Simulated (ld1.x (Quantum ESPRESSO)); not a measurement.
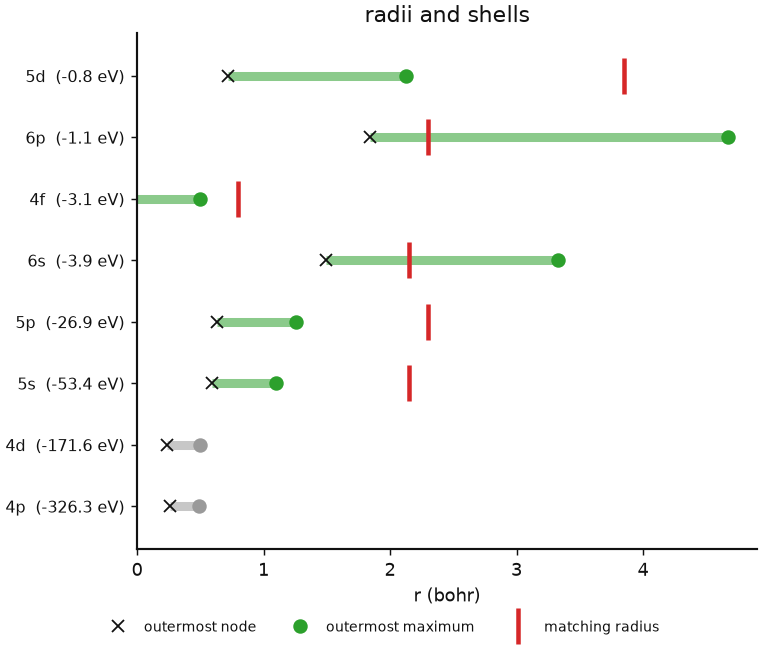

Outer shells of the all-electron reference atom: each bar runs from the outermost node (or the nucleus) to the outermost maximum of u(r); the tick is the radius chosen for the pseudo-wave. Shells without a tick have no pseudo-wave of their own. Levels, nodes and maxima are from ld1.x, scalar-relativistic.

- Radii against the shells: 5s: 2.15 bohr, outside the maximum; 5p: 2.30 bohr, outside the maximum; 6s: 2.15 bohr, between node and maximum; 4f: 0.80 bohr, outside the maximum; 6p: 2.30 bohr, between node and maximum; 5d: 3.85 bohr, outside the maximum.

## Pseudopotential generation for Tm (part 1 of 2)

- system: thulium (Tm, Z = 69), core [Kr] 4d10, reference valence 4f13 5s2 5p6 5d0 6s2 6p0, valence charge 23.
- method: PAW potential, PBE, scalar-relativistic, made with ld1.x (Quantum ESPRESSO) 7.5

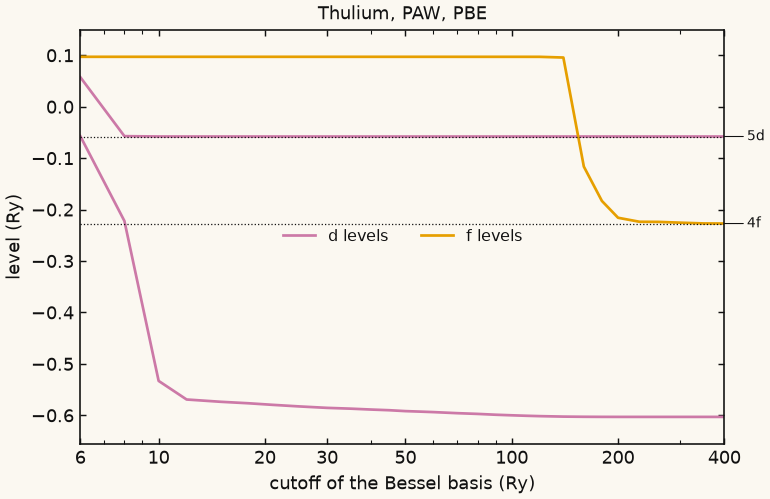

The pseudo-atom Hamiltonian at the reference potential is diagonalised in spherical Bessel functions (20 bohr box) up to the cutoff. Curves: the lowest levels of each channel that holds a bound state. Dotted lines: the all-electron valence levels.

- Ghost states: ghost state below the valence levels: d at -8.2 eV (s, p not tested). A ghost is a state of the pseudo-atom that lies below a valence level of its channel, or is bound in a channel without one, and matches no all-electron valence level; bound levels above the valence ones can be real empty states. In Ry: d -0.60.
- All-electron valence levels: 5d: -0.06 Ry; 4f: -0.23 Ry.
- Onset of the ghost: the lowest d curve lies clearly below the lowest valence level of its channel from about 8 Ry on and ends at -0.60 Ry. The potential isn't sound: its overlap operator has a negative eigenvalue, -0.69.

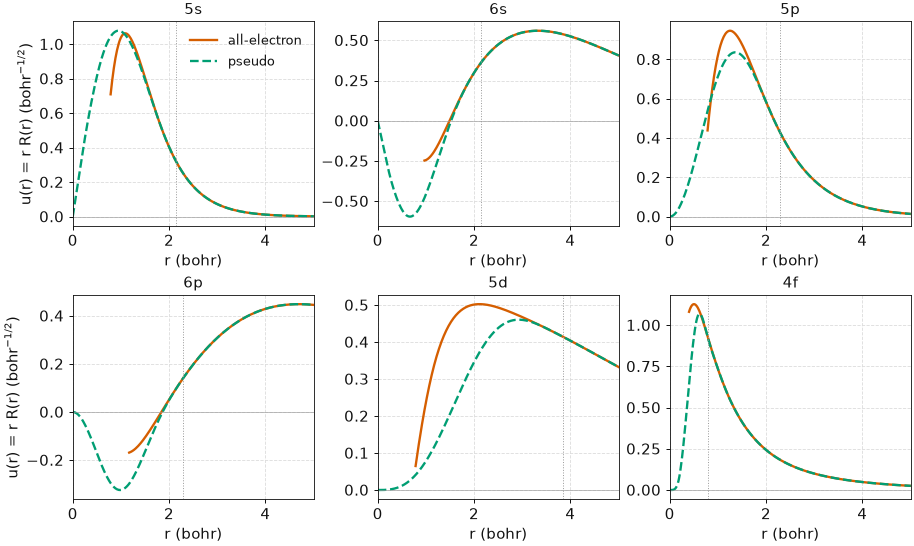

Partial waves u(r) = r R(r), all-electron (solid) and pseudo (dashed). Dotted lines mark the matching radii. The innermost oscillations of some all-electron curves aren't drawn. Pseudo-waves: 5s has no node; 6s has a node at about 1.5 bohr; 5p has no node; 6p has a node at about 1.9 bohr; 5d has no node; 4f has no node. A node in 6s and 6p is allowed, since a lower shell of the same l is also in the valence.

These pictures come from the run below.

**The input**
```
 &input
   title='Tm', zed=69., rel=1, dft='PBE', iswitch=3,
   config='[Xe] 4f13 5d0 6s2 6p0',
   nld=4, rlderiv=4.20, eminld=-6.0, emaxld=5.0, deld=0.02
 /
 &inputp
   pseudotype=3, lpaw=.true., tm=.true., lloc=-2, rcloc=0.65,
   nlcc=.true., rcore=0.45,
   which_augfun='GAUSS', rmatch_augfun=0.70,
   file_pseudopw='Tm.UPF', file_wfcaegen='ae.wfc', file_wfcncgen='nc.wfc', file_beta='beta', file_chi='chi', file_wfcusgen='us.wfc'
 /
8
5S  1  0   2.00   0.00  1.80  2.15  0.0
6S  2  0   2.00   0.00  1.80  2.15  0.0
5P  2  1   6.00   0.00  2.05  2.30  0.0
6P  3  1   0.00   0.00  2.05  2.30  0.0
5D  3  2   0.00   0.00  2.95  3.85  0.0
5D  3  2   0.00   0.30  2.95  3.85  0.0
4F  4  3  13.00   0.00  0.60  0.80  0.0
4F  4  3   0.00   0.45  0.60  0.80  0.0
 &test
   configts(1)='4f13 5s2 5p6 5d0 6s2 6p0'
 /
```

**Input of the test run**
```
 &input
   title='Tm', zed=69., rel=1, dft='PBE', iswitch=2,
   config='[Xe] 4f13 5d0 6s2 6p0'
 /
 &test
   file_pseudo='Tm.UPF', nconf=8,
   configts(1)='4f13 5s2 5p6 5d0 6s2 6p0',
   configts(2)='4f13 5s2 5p6 5d0 6s1 6p0',
   configts(3)='4f13 5s2 5p6 5d0 6s0 6p0',
   configts(4)='4f12 5s2 5p6 5d0 6s0 6p0',
   configts(5)='4f13 5s2 5p6 5d0 6s0 6p1',
   configts(6)='4f13 5s2 5p5 5d0 6s2 6p0',
   configts(7)='4f13 5s2 5p6 5d0 6s0 6p2',
   configts(8)='4f12 5s2 5p6 5d1 6s2 6p0'
 /
```

Command:
```bash
ld1.x < Tm.in > Tm.out
```

**The program's output**
```
     Program LD1 v.7.5
     --------------------------- All-electron run ----------------------------

     Tm
     scalar relativistic calculation

     atomic number is 69.00
     dft =PBE   lsd =0 sic =0 latt =0  beta=0.20 tr2=1.0E-14
     Exchange-correlation= PBE
                           (   1   4   3   4   0   0   0)
     mesh =1269 r(mesh) = 101.07810 a.u. xmin = -7.00 dx = 0.01250
     1 Ry =  13.60569312 eV, c = 137.03599908

     n l     nl                  e(Ry)          e(Ha)          e(eV)
     1 0     1S 1( 2.00)     -4357.8710     -2178.9355    -59291.8555
     2 0     2S 1( 2.00)      -735.2324      -367.6162    -10003.3462
     2 1     2P 1( 6.00)      -649.0993      -324.5496     -8831.4458
     3 0     3S 1( 2.00)      -165.2394       -82.6197     -2248.1968
     3 1     3P 1( 6.00)      -139.1623       -69.5812     -1893.3997
     4 0     4S 1( 2.00)       -32.5497       -16.2749      -442.8614
     4 1     4P 1( 6.00)       -23.9831       -11.9915      -326.3060
     3 2     3D 1(10.00)      -106.9927       -53.4964     -1455.7104
     5 0     5S 1( 2.00)        -3.9229        -1.9615       -53.3744
     5 1     5P 1( 6.00)        -1.9771        -0.9886       -26.9003
     4 2     4D 1(10.00)       -12.6128        -6.3064      -171.6056
     4 3     4F 1(13.00)        -0.2272        -0.1136        -3.0906
     5 2     5D 1( 0.00)        -0.0579        -0.0290        -0.7884
     6 0     6S 1( 2.00)        -0.2847        -0.1424        -3.8741
     6 1     6P 1( 0.00)        -0.0823        -0.0411        -1.1196

     final scf error:  8.8E-15 reached in  29 iterations

     Etot =  -27134.947358 Ry,  -13567.473679 Ha, -369189.766667 eV

     Ekin =   29498.065845 Ry,   14749.032922 Ha,  401341.631609 eV
     Encl =  -66698.679213 Ry,  -33349.339606 Ha, -907481.761077 eV
     Eh   =   10635.946522 Ry,    5317.973261 Ha,  144709.424448 eV
     Exc  =    -570.280512 Ry,    -285.140256 Ha,   -7759.061647 eV

     normalization and overlap integrals

     s(1S/1S) =  1.000000  <r> =   0.0200  <r2> =    0.0005  r(max) =   0.0126
     s(2S/2S) =  1.000000  <r> =   0.0849  <r2> =    0.0085  r(max) =   0.0718
     s(2P/2P) =  1.000000  <r> =   0.0754  <r2> =    0.0069  r(max) =   0.0588
     s(3S/3S) =  1.000000  <r> =   0.2209  <r2> =    0.0558  r(max) =   0.2026
     s(3P/3P) =  1.000000  <r> =   0.2203  <r2> =    0.0562  r(max) =   0.2001
     s(4S/4S) =  1.000000  <r> =   0.4978  <r2> =    0.2798  r(max) =   0.4623
     s(4P/4P) =  1.000000  <r> =   0.5284  <r2> =    0.3178  r(max) =   0.4860
     s(3D/3D) =  1.000000  <r> =   0.1999  <r2> =    0.0469  r(max) =   0.1638
     s(5S/5S) =  1.000000  <r> =   1.2303  <r2> =    1.7071  r(max) =   1.0952
     s(5P/5P) =  1.000000  <r> =   1.4735  <r2> =    2.4818  r(max) =   1.2566
     s(4D/4D) =  1.000000  <r> =   0.5716  <r2> =    0.3795  r(max) =   0.4983
     s(4F/4F) =  1.000001  <r> =   0.8112  <r2> =    0.9293  r(max) =   0.4983
     s(5D/5D) =  1.000000  <r> =   3.7898  <r2> =   19.1453  r(max) =   2.1242
     s(6S/6S) =  1.000000  <r> =   3.9716  <r2> =   18.0393  r(max) =   3.3314
     s(6P/6P) =  1.000000  <r> =   5.8760  <r2> =   40.1292  r(max) =   4.6688

     ------------------------ End of All-electron run ------------------------

     --------------------- Generating PAW atomic setup --------------------

      Generating local potential from pseudized AE potential:
      Matching radius rcloc =   0.6500
      Enforcing V''(0)=0 (lloc=-2)

      Local pseudo, rcloc= 0.648 Estimated cut-off energy=    74.47 Ry

      Computing core charge for nlcc:

       r > 0.45 : true rho core
       r < 0.45 : rho core = a sin(br)/r    a= 105.43  b=   4.30

      Integrated core pseudo-charge :  21.96
      Wfc-us  5S rcutus= 2.151  Estimated cut-off energy=    12.13 Ry
      Wfc-us  6S rcutus= 2.151  Estimated cut-off energy=    24.65 Ry
      Wfc-us  5P rcutus= 2.318  Estimated cut-off energy=    15.80 Ry
      Wfc-us  6P rcutus= 2.318  Estimated cut-off energy=    29.07 Ry
      Wfc-us  5D rcutus= 3.822  Estimated cut-off energy=     7.77 Ry
      Wfc-us  5D rcutus= 3.822  Estimated cut-off energy=    12.35 Ry
      Wfc-us  4F rcutus= 0.791  Estimated cut-off energy=   249.15 Ry
      Wfc-us  4F rcutus= 0.791  Estimated cut-off energy=   252.15 Ry

     Required augmentation: GAUSS   radius:    0.700000
     Message from routine us2paw:
     GAUSS augmentation functions are ususally harder than BESSEL; use BESSEL instead unless you have discontinuity in local potential

     Estimated PAW energy = -946.593023 Ryd

     The PAW screened D coefficients
    17.75710    11.92343     0.00000     0.00000     0.00000     0.00000
     0.00000     0.00000
    11.92343     7.45323     0.00000     0.00000     0.00000     0.00000
     0.00000     0.00000
     0.00000     0.00000     2.13841     1.59293     0.00000     0.00000
     0.00000     0.00000
     0.00000     0.00000     1.59293     0.80213     0.00000     0.00000
     0.00000     0.00000
     0.00000     0.00000     0.00000     0.00000    -0.05404     0.00720
     0.00000     0.00000
     0.00000     0.00000     0.00000     0.00000     0.00720     0.02953
     0.00000     0.00000
     0.00000     0.00000     0.00000     0.00000     0.00000     0.00000
    -4.21887    -2.68866
     0.00000     0.00000     0.00000     0.00000     0.00000     0.00000
    -2.68866    -1.71146

     The PAW descreened D coefficients (US)
    -5.67303   -14.04086     0.00000     0.00000     0.00000     0.00000
     0.00000     0.00000
   -14.04086    -9.34975     0.00000     0.00000     0.00000     0.00000
     0.00000     0.00000
     0.00000     0.00000    12.77202    -5.62802     0.00000     0.00000
     0.00000     0.00000
     0.00000     0.00000    -5.62802    -4.10752     0.00000     0.00000
     0.00000     0.00000
     0.00000     0.00000     0.00000     0.00000    19.22311    13.47180
     0.00000     0.00000
     0.00000     0.00000     0.00000     0.00000    13.47180     9.35004
     0.00000     0.00000
     0.00000     0.00000     0.00000     0.00000     0.00000     0.00000
    11.24449     7.46279
     0.00000     0.00000     0.00000     0.00000     0.00000     0.00000
     7.46279     4.95486

     ------------------- End of pseudopotential generation -------------------
```

(Continued in part 2.) Outcome of the run: generated, but the overlap operator is not positive, so unusable.

Run time: the run behind this took 3.1 s of wall time on one thread (processor not recorded).
